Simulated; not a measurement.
# Zr2Ti3C5: properties of a relaxed candidate

This session takes a relaxed cell of Zr2Ti3C5 and sets out to compute bands, density of states and charges, tighten the relaxation and test it by its phonons.

Program: an electronic-structure code. Level of theory: DFT PBE, scalar-relativistic, plane waves, PAW. These are calculated values, not measurements.

1 further run of the same task is left out (it didn't finish). Runs told in other sessions of the task aren't counted.

## (1) The system as given

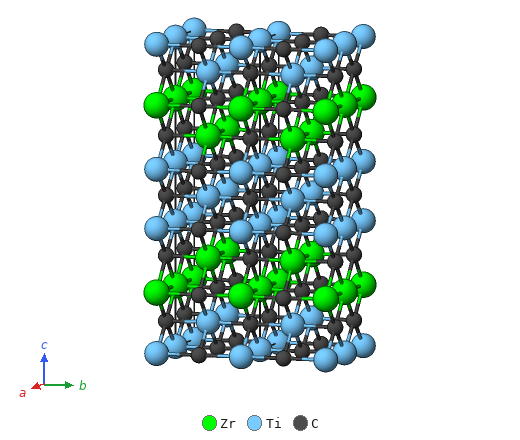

The starting structure, seen slightly off an axis (zirconium green, titanium blue, carbon dark grey). 2×2×1 cells are drawn. Atoms on the faces are drawn again on the opposite ones. The cell drawn here is the conventional one.

Coordinates:

```
Zr Ti C
1.0
    -1.58723    2.25823    7.93504
     1.58723   -2.25823    7.93504
     1.58723    2.25823   -7.93504
Zr Ti C
2 3 5
Direct
  0.19719 0.19719 0.00000
  0.80281 0.80281 0.00000
  0.40422 0.40422 0.00000
  0.00000 0.00000 0.00000
  0.59578 0.59578 0.00000
  0.90628 0.40628 0.50000
  0.50000 0.00000 0.50000
  0.09372 0.59372 0.50000
  0.69422 0.19422 0.50000
  0.30578 0.80578 0.50000
```

It is the end of an earlier relaxation with the same method, from a generated guess; it is a trial structure. At a tolerance of 0.05 Å it has space group Immm (No. 71); it has 11.38 Å³/atom, an uncorrected energy of -0.77 eV/atom over the elements.

## (2) Electronic structure at the relaxed geometry

The input, input.yaml:

```yaml
crystal:
  lattice:
    - [-1.587229538, 2.2582287768, 7.9350377293]
    - [1.587229538, -2.2582287768, 7.9350377293]
    - [1.587229538, 2.2582287768, -7.9350377293]
  atoms:
    - { symbol: Zr, position: [0.1971916547, 0.1971916547, 0.0] }
    - { symbol: Zr, position: [0.8028083453, 0.8028083453, 0.0] }
    - { symbol: Ti, position: [0.4042243648, 0.4042243648, 0.0] }
    - { symbol: Ti, position: [0.0, 0.0, 0.0] }
    - { symbol: Ti, position: [0.5957756352, 0.5957756352, 0.0] }
    - { symbol: C, position: [0.9062752672, 0.4062752672, 0.5] }
    - { symbol: C, position: [0.5, 0.0, 0.5] }
    - { symbol: C, position: [0.0937247328, 0.5937247328, 0.5] }
    - { symbol: C, position: [0.6942214794, 0.1942214794, 0.5] }
    - { symbol: C, position: [0.3057785206, 0.8057785206, 0.5] }
basis:
  ecutwfc: 420
kpoints:
  mp_grid: { grid: [14, 14, 14] }
  band_path:
    path:
      - [[0.0, 0.0, 0.0], [0.5, 0.5, -0.5], [0.2600028, 0.7399972, -0.2600028]]
      - [[-0.2600028, 0.2600028, 0.2600028], [0.0, 0.0, 0.0], [0.2702478, -0.2702478, 0.2702478]]
      - [[0.7297522, 0.2702478, -0.2702478], [0.5, 0.5, -0.5]]
      - [[0.0, 0.0, 0.0], [0.0, 0.5, 0.0], [0.25, 0.25, 0.25], [0.5, 0.0, 0.0], [0.0, 0.0, 0.0], [0.0, 0.0, 0.5], [0.25, 0.25, 0.25]]
    npoints: 14
hamiltonian:
  xc: pbe
scf:
  occupations: { method: gaussian, width: 0.1 }
  n_extra_bands: 25
output:
  forces: true
  stress: true
  eigenvalues: true
  populations: true
  dos: { projected: true, de: 0.02, nscf_kmesh: { grid: [17, 17, 17] } }
  bader: true
  write_density: true
  write_potential: true
  elf: true
  volumetric_format: npy
```

Command:

```
dft run input.yaml --threads 4 --pin off --max-ram 8192MiB --backend cpu --events-out ev --progress --plain --runs-dir out
```

What it wrote:

```text
Warning: RAYON_NUM_THREADS=4 ignored (pool sized by the plan → 4); use --threads N
basis.fft_grid_basis auto: the FFT boxes are laid along the combinations [[1, -1, 0], [0, 1, 0], [0, 1, 1]] of the cell's own vectors, 5.520, 8.401 and 3.174 Å long. The dense box has 40×60×24 points. Along the cell's own vectors, as sized, it would have 60×60×60, 3.75 times as many. Of the 8 symmetry operations that the crystal satisfies within crystal.symmetry.tolerance (time reversal apart; of a slab, those that keep its plane) the dense box along the cell's own vectors carries 8, and the one as laid loses 6 of those. basis.fft_grid_basis: typed keeps the cell's own vectors: state it where this run's energies or levels are differenced outside the engine with another run's, or held beside a run that keeps those vectors. Those combinations have planes normal to reciprocal vector 3, as the cell's own vectors have. Each planar average written beside output.write_density, output.write_potential has a row for each plane of the box: 24. The volumetric files lie along those combinations, not along the cell's own vectors: a cube or XSF file states them, and fields.json those of NumPy files.
scf.n_extra_bands = 25 over 40 filled bands (N_el = 80.0): the run solves 65 bands
Engine: dft, x86_64-unknown-linux-gnu
Pseudopotentials: kind: paw
Pseudopotential: Zr, paw, valence charge 12, recommended cutoff 420 eV (normal), Zr.paw
Pseudopotential: Ti, paw, valence charge 12, recommended cutoff 420 eV (normal), Ti.paw
Pseudopotential: C, paw, valence charge 4, recommended cutoff 420 eV (normal), C.paw
Functional definition: PBE
  parameter kappa = 0.804
  parameter beta = 0.06672455060314922
  exchange = pbe_x(kappa = kappa, mu = beta*pi^2/3)
  correlation = pbe_c(beta = beta)
Crystal: 10 atoms, lattice volume = 113.767 Å³
Basis set: ecut = 420 eV, 2229 PW (Γ), FFT grids on a1−a2, a2, a2+a3, exchange–correlation on 80×120×48 points (8 copies of the dense FFT grid, shifted against one another)
Bands: 65, of which v1, the nominal top of the filled ones, is band 40 counted from 1 (39 counted from 0)
Symmetry: 8 space group operations
Space group: Immm (ITA 71), of the structure as read, at distance tolerance 4.8e-5 Å
k-points: 428 of 2744
Non-local potential: Zr, projectors of the file, l = 0: 3, l = 1: 2, l = 2: 2, l = 3: 2
Non-local potential: Ti, projectors of the file, l = 0: 3, l = 1: 2, l = 2: 3, l = 3: 1
Non-local potential: C, projectors of the file, l = 0: 2, l = 1: 2, l = 2: 1
PAW form: soft (Blöchl's): semilocal exchange-correlation on the pseudo side does not see the compensation charge
PAW one-centre angular grid: Zr, 590 points (default); XC on 64 Gauss nodes
PAW one-centre angular grid: Ti, 590 points (default); XC on 64 Gauss nodes
PAW one-centre angular grid: C, 110 points (default); XC on 64 Gauss nodes
Initial density: superposition of atomic densities (neutral atoms: chi_scale 0, normalization atom), corrected by the library's trained network
Initial wavefunctions: pseudopotential atomic-orbital guess
Functional: x = pbe(κ = 0.804, μ = 0.2195149727645171), c = pbe(β = 0.06672455060314922)
SCF iter   1: F=—  HF=-17129.140292 eV  |F-HF|=—  |Δ(HF+E_count)|=         —  Δρ=3.42e-3  dr2=1.43e-2  ethr=1.77e-3  ⟨swp⟩=5.0  Hψ=99452  notcnv=0  defer=1274
preconditioner: auto → Kerker (q_TF=auto, 2.573 Å⁻¹)  [metal: Δε(μ)=0.005 eV  Ē_g=8.758 eV  σ=0.100 eV  W_gap=0.03  n_scr=38 (ndim 8)  ℏωp=22.0 eV  f_vac=0.000  D(μ)=1.47/eV (n_scr^D=6)]
SCF iter   2: F=—  HF=-17129.138376 eV  |F-HF|=—  |Δ(HF+E_count)|=   1.92e-3  Δρ=1.96e-3  dr2=5.25e-3  ethr=1.79e-5  ⟨swp⟩=1.2  Hψ=32955  notcnv=0  defer=2077
SCF iter   3: F=—  HF=-17129.137600 eV  |F-HF|=—  |Δ(HF+E_count)|=   7.76e-4  Δρ=2.58e-4  dr2=1.87e-4  ethr=6.56e-6  ⟨swp⟩=2.0  Hψ=25815  notcnv=0  defer=2077
SCF iter   4: F=—  HF=-17129.137580 eV  |F-HF|=—  |Δ(HF+E_count)|=   1.98e-5  Δρ=8.49e-5  dr2=3.01e-5  ethr=2.33e-7  ⟨swp⟩=2.3  Hψ=29117  notcnv=0  defer=2077
SCF iter   5: F=—  HF=-17129.137577 eV  |F-HF|=—  |Δ(HF+E_count)|=   2.93e-6  Δρ=2.66e-5  dr2=3.18e-6  ethr=3.77e-8  ⟨swp⟩=1.5  Hψ=21025  notcnv=0  defer=2077
SCF iter   6: F=-17129.137576 eV  HF=-17129.137576 eV  |F-HF|=2.65e-8  |Δ(HF+E_count)|=   3.11e-7  Δρ=4.88e-6  dr2=4.71e-8  ethr=1.25e-10  ⟨swp⟩=12.0  Hψ=176220  notcnv=0
SCF 1 converged in 6 iterations: F = -17129.137576 eV  dr2 = 4.71e-8
NSCF: frozen V_eff on 158 k-points
NSCF: frozen V_eff on 729 k-points
SCF converged after 6 iterations
Free energy (F): -17129.137576 eV
Harris-Foulkes:  -17129.137576 eV  (|F-HF|=2.65e-8)
Internal energy: -17129.130236 eV  (E = F + TS)
E sigma→0 (E₀):  -17129.133906 eV
Entropy (-TS):   -0.007341 eV (-0.734 meV/atom)
Fermi energy:    14.637742 eV
--- Per-component energies (eV) ---
  E_band       = -440.459419
  E_kinetic    = 1930.236012
  E_local      = -3614.049286  (includes V_loc(G=0)·N_el)
  E_nonlocal   = 305.006522
  E_hartree    = 1345.477103
  E_xc         = -864.585984
  E_vxc        = -1057.104677  (∫ρ·V_xc dr)
  E_paw        = -9539.136823  (= ΣΔE_a)
  E_vpaw       = -695.506100  (= ΣTr[D̂ρ^β])
  E_aug_tail   = 0.000447  (compensation charges beyond the density's cutoff)
  E_ewald      = -6692.078226
  E_smearing   = -0.007341  (= −TS)
  E_closure    = 0.000000  (closes the sum)
  Σ components = -17129.137576   (vs F -17129.137576, Δ=0.00e0)
--- Forces (eV/Å), atoms counted from 1 ---
  atom   1  Zr    -0.00000000     0.00000000     0.00127276
  atom   2  Zr     0.00000000    -0.00000000    -0.00127276
  atom   3  Ti    -0.00000000    -0.00000000     0.00181483
  atom   4  Ti     0.00000000     0.00000000     0.00000000
  atom   5  Ti     0.00000000     0.00000000    -0.00181483
  atom   6  C     -0.00000000    -0.00000000     0.00325133
  atom   7  C      0.00000000    -0.00000000    -0.00000000
  atom   8  C      0.00000000     0.00000000    -0.00325133
  atom   9  C     -0.00000000     0.00000000     0.00109635
  atom  10  C      0.00000000    -0.00000000    -0.00109635
  max |Σ_I F_I| component: 8.94e-19 eV/Å
--- Stress (GPa, compression-positive) ---
       -0.030724      -0.000000       0.000000
       -0.000000       0.023602       0.000000
        0.000000       0.000000      -0.035226
  P = ⅓ Tr σ = -0.0141 GPa (-0.141 kbar)
--- Band table (eV; the first three rows and the last of 428) ---
  k-point 0: bands = ["-42.0907", "-42.0724", "-41.9826", "-33.2100", "-33.1116", "-18.4452", "-18.4143", "-18.3468", "-18.3107", "-18.2742", "-18.2382", "-18.2320", "-18.1980", "-18.1390", "-11.6185", "-11.5149", "-11.3080", "-11.1454", "-11.1072", "-10.9298", "2.7405", "4.5370", "4.6483", "4.8987", "5.1132", "10.9727", "11.0324", "11.1879", "11.7215", "11.9755", "11.9905", "12.2294", "12.3064", "12.6917", "12.8940", "13.2905", "13.4665", "15.3673", "15.3716", "15.3861", "15.4497", "15.8615", "15.9195", "15.9517", "15.9999", "16.2862", "16.4022", "16.7316", "16.8820", "17.5467", "17.9283", "17.9356", "18.0714", "18.4723", "18.5133", "18.7771", "19.3022", "19.4217", "19.6815", "20.1457", "20.2504", "20.4509", "22.7847", "22.9240", "23.2429"]
  k-point 1: bands = ["-42.0894", "-42.0716", "-41.9823", "-33.2047", "-33.1111", "-18.4448", "-18.4101", "-18.3537", "-18.3042", "-18.2818", "-18.2527", "-18.2225", "-18.2012", "-18.1489", "-11.6153", "-11.5138", "-11.3046", "-11.1474", "-11.1291", "-10.9674", "2.8543", "4.5854", "4.6880", "4.9326", "5.1300", "10.8808", "10.8899", "11.1263", "11.7426", "12.0048", "12.0320", "12.3916", "12.3971", "12.7161", "12.8383", "13.0086", "13.2237", "14.7308", "14.9594", "15.0238", "15.6527", "15.6796", "15.7289", "16.1510", "16.1732", "16.2194", "16.7126", "17.1559", "17.4515", "17.5831", "17.8017", "18.0601", "18.0908", "18.3951", "18.6608", "18.9805", "19.2597", "19.5113", "19.8443", "20.0309", "20.1788", "20.7735", "22.7035", "22.7567", "23.1307"]
  k-point 2: bands = ["-42.0860", "-42.0695", "-41.9814", "-33.1897", "-33.1097", "-18.4422", "-18.4020", "-18.3642", "-18.3033", "-18.2957", "-18.2754", "-18.2129", "-18.2117", "-18.1722", "-11.6029", "-11.5130", "-11.3234", "-11.1647", "-11.1613", "-11.0605", "3.1820", "4.7131", "4.7979", "5.0352", "5.1769", "10.6475", "10.7570", "10.9519", "11.6889", "12.0311", "12.0854", "12.4067", "12.4746", "12.5058", "12.7111", "12.9333", "13.0137", "13.6706", "14.0740", "14.1247", "15.7857", "15.8074", "15.9518", "16.0981", "16.2267", "16.6829", "16.7662", "17.5778", "17.6146", "17.9670", "18.0318", "18.3194", "18.3426", "18.5668", "19.0577", "19.2111", "19.4149", "19.6792", "19.9274", "20.1185", "20.1747", "21.2946", "22.4289", "22.4716", "23.3567"]
  k-point 427: bands = ["-42.0906", "-42.0724", "-41.9826", "-33.2100", "-33.1115", "-18.4455", "-18.4160", "-18.3465", "-18.3113", "-18.2743", "-18.2380", "-18.2297", "-18.1981", "-18.1390", "-11.6185", "-11.5089", "-11.3145", "-11.1455", "-11.1071", "-10.9300", "3.2273", "3.4412", "4.4126", "5.4511", "5.6001", "10.2996", "10.3751", "11.2400", "11.7103", "12.1478", "12.2385", "12.6364", "12.9784", "13.2958", "13.4278", "13.6255", "13.8219", "13.9549", "14.0511", "14.6318", "14.6691", "15.4826", "15.9465", "16.0763", "16.8063", "17.0270", "17.2314", "17.3451", "17.4074", "17.6846", "17.7695", "17.8054", "17.8261", "18.0625", "18.2750", "18.7021", "19.3535", "19.4193", "19.6855", "20.0003", "20.2293", "20.4836", "22.4980", "22.7050", "23.5485"]
--- Löwdin populations: 10 sites ---
  site symbol       q [e]
     0     Zr     11.3060
     1     Zr     11.3060
     2     Ti     11.1091
     3     Ti     11.1210
     4     Ti     11.1091
     5      C      4.7673
     6      C      4.8094
     7      C      4.7673
     8      C      4.7335
     9      C      4.7335
  spilling = 0.002974 (of n_electrons = 80.000000)
--- Bader charges: 10 sites ---
  site symbol  charge [e]  shift [e]
     0     Zr      1.8703     0.0012
     1     Zr      1.8703     0.0012
     2     Ti      1.6982     0.0009
     3     Ti      1.7086     0.0008
     4     Ti      1.6982     0.0009
     5      C     -1.7625     0.0009
     6      C     -1.7108     0.0009
     7      C     -1.7625     0.0009
     8      C     -1.8050     0.0011
     9      C     -1.8050     0.0011
  estimated error of the sums over rays = 8.2e-4 e
```

It took 5 min on 4 threads of Intel Xeon at 2.50GHz (Skylake/Cascade Lake), shared host; peak memory 3.4 GiB.

Per atom:

| atom | Löwdin electrons | Bader charge (e) | Bader volume (Å³) |
| --- | --- | --- | --- |
| Zr1 | 11.31 | +1.87 | 11.2 |
| Zr2 | 11.31 | +1.87 | 11.2 |
| Ti3 | 11.11 | +1.70 | 8.5 |
| Ti4 | 11.12 | +1.71 | 8.4 |
| Ti5 | 11.11 | +1.70 | 8.5 |
| C6 | 4.77 | -1.76 | 13.1 |
| C7 | 4.81 | -1.71 | 13.3 |
| C8 | 4.77 | -1.76 | 13.1 |
| C9 | 4.73 | -1.80 | 13.2 |
| C10 | 4.73 | -1.80 | 13.2 |

The Löwdin counts miss 0.24 of the 80 electrons, which the atomic orbitals do not span, so they are no charges.

From bands.tsv, the levels nearest the Fermi level at the path's corners, in eV from the Fermi level:

```tsv
point	band 37	band 38	band 39	band 40	band 41	band 42	band 43	band 44
Γ	-1.17	0.73	0.73	0.75	0.81	1.22	1.28	1.31
X	-0.82	-0.68	-0.59	-0.01	0.03	0.84	1.31	1.44
F2	-1.70	-1.51	-0.57	-0.57	0.33	0.43	1.19	1.43
Σ0	-1.70	-1.51	-0.57	-0.57	0.33	0.43	1.19	1.43
Γ	-1.17	0.73	0.73	0.75	0.81	1.22	1.28	1.31
Y0	-1.58	-1.54	-0.76	-0.39	-0.35	1.03	1.57	2.38
U0	-1.58	-1.54	-0.76	-0.39	-0.35	1.03	1.57	2.38
X	-0.82	-0.68	-0.59	-0.01	0.03	0.84	1.31	1.44
Γ	-1.17	0.73	0.73	0.75	0.81	1.22	1.28	1.31
R	-1.65	-1.25	-1.08	-0.06	0.06	0.75	0.81	1.98
W	-2.44	-2.38	-2.25	-2.13	2.27	2.38	2.44	2.46
S	-1.38	-1.36	-0.81	-0.80	0.33	0.38	2.04	2.29
Γ	-1.17	0.73	0.73	0.75	0.81	1.22	1.28	1.31
T	-2.47	-2.23	-2.22	-2.17	2.31	2.32	2.45	2.46
W	-2.44	-2.38	-2.25	-2.13	2.27	2.38	2.44	2.46
```

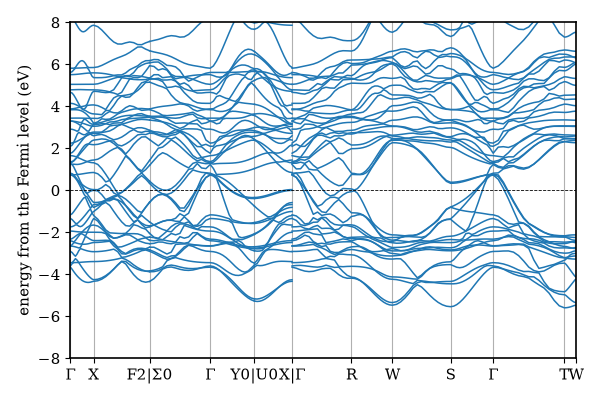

Bands along the path. Deeper bands lie below the window drawn.

States per cell in windows of 1 eV, from dos.tsv and pdos.tsv (zero at the Fermi level):

```
from  to  total  Zr 4d  Ti 3d  C 2p
  -8  -7   0.00   0.00   0.00  0.00
  -7  -6   0.00   0.00   0.00  0.00
  -6  -5   0.50   0.09   0.08  0.24
  -5  -4   3.48   0.58   0.59  1.78
  -4  -3   5.14   0.75   0.82  2.99
  -3  -2  12.75   2.11   3.39  6.73
  -2  -1   5.96   0.99   1.86  2.92
  -1   0   2.17   0.30   0.55  1.25
   0   1   2.33   0.39   1.03  0.84
   1   2   4.42   0.72   2.76  0.81
   2   3   9.00   1.08   6.61  1.05
   3   4   9.11   1.89   5.15  1.68
   4   5   5.84   2.06   2.00  1.30
   5   6   8.38   3.27   2.32  1.90
```

A further 50 or so states lie below the table's range.

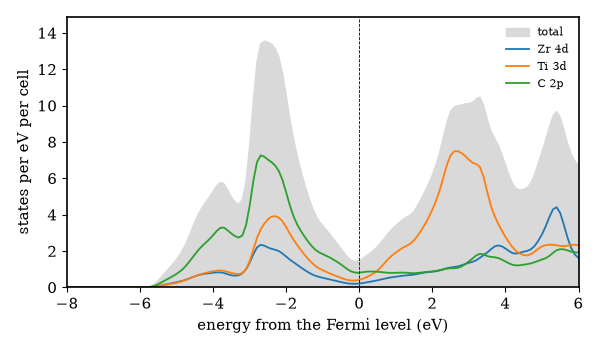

Total and projected density of states, smoothed over about 0.40 eV.

Axes a, b and c in the maps are those of this run's conventional cell (a, b, c = 3.174, 4.516, 15.870 Å).

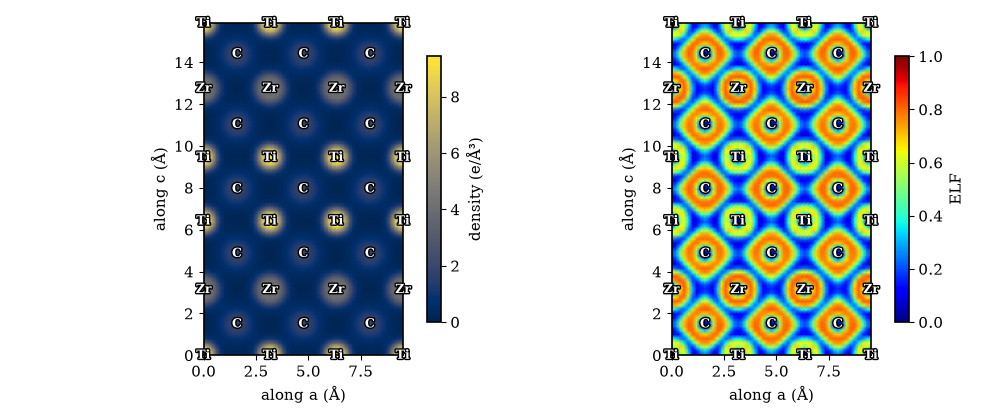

Density (left) and ELF (right) in a lattice plane of the grid's cell (edges 3.17 and 15.87 Å, at 0.000 of the third edge), which holds Zr and Ti and C. Only atoms in the plane are labelled. Both are smooth fields of the valence electrons: close to the nuclei they are not physical.

The highest ELF values outside the cores: 0.81 in the shell around C, 0.7 Å from C; 0.81 beside C, off the lines to its neighbours, 0.8 Å from C.

[end of part 1 of 3]
